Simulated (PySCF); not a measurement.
F2Ge (Germanium difluoride)

Input file:

```
{"job": {"kind": "uv", "xc": "CAM-B3LYP", "basis": "def2-SVPD", "ip": true}, "charge": 0, "multiplicity": 1}
F     -1.296890    -0.454528     0.003061
Ge    -0.018866     0.736010    -0.029628
F      1.322316    -0.383761    -0.018423
```

Run with:

```sh
OMP_NUM_THREADS=1 python probes_run.py task.json out
```

Geometry: PBE0-D3(BJ)/def2-SVP.

Level of theory: CAM-B3LYP/def2-SVPD, SCF density, gas phase (PySCF).

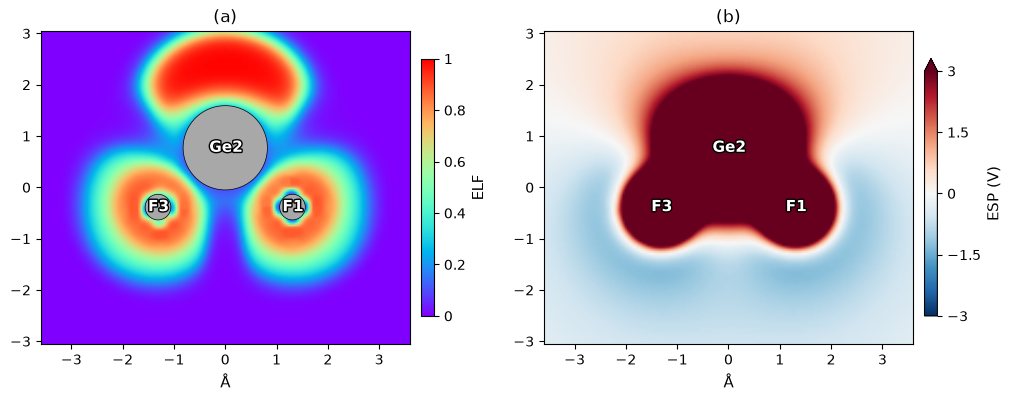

Figure 1. (a) ELF; (b) molecular electrostatic potential on the molecular plane. Grey discs cover the atomic cores in the ELF map.

Q: What do the fields say about this system?

A:
- The plane passes through F and Ge nuclei.
- Ge–F (1.75 Å): the ELF peaks at about 0.85 in the valence shell of F, 0.5 Å from its nucleus, and is about 0.20 at the midpoint.
- The ELF also peaks beside F3 and F1, away from the bonds: lone-pair regions.
- In this plane, outside the dense part of the molecule, the potential is most negative (−1.3 V) near F1 and F3.

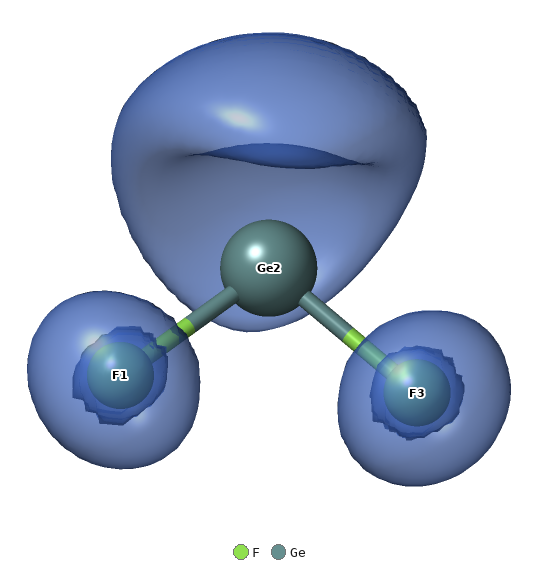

Figure 2. Isosurface of the ELF at 0.75 (blue), seen at a tilt. Only the valence region is drawn (cores and ρ < 0.01 e/Å³ removed).

Q: Describe the localisation domains.

A: The surface consists of one lobe on Ge, pointing away from the bonds (lone pairs) and two regions wrapped around F (the valence shell of each).

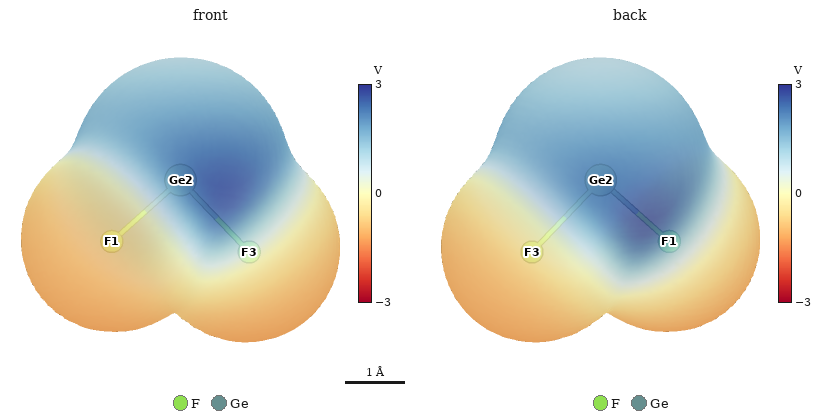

Figure 3. The electrostatic potential painted on the density surface at 0.002 e/bohr³, seen from the front and from behind; red is negative and blue positive.

Q: Describe the electrostatic potential map.

A: The most negative region (about −1.2 V, or −28 kcal/mol for a unit charge) lies over F1 and F3, the most positive (about +2.7 V, or +62 kcal/mol for a unit charge) over Ge2.

The TDDFT CAM-B3LYP/def2-SVPD run behind this (3 atoms in its input) took 8.9 s on one thread of Arm Neoverse V1, with a peak memory of 0.35 GiB. The host was shared, so the time is rough.
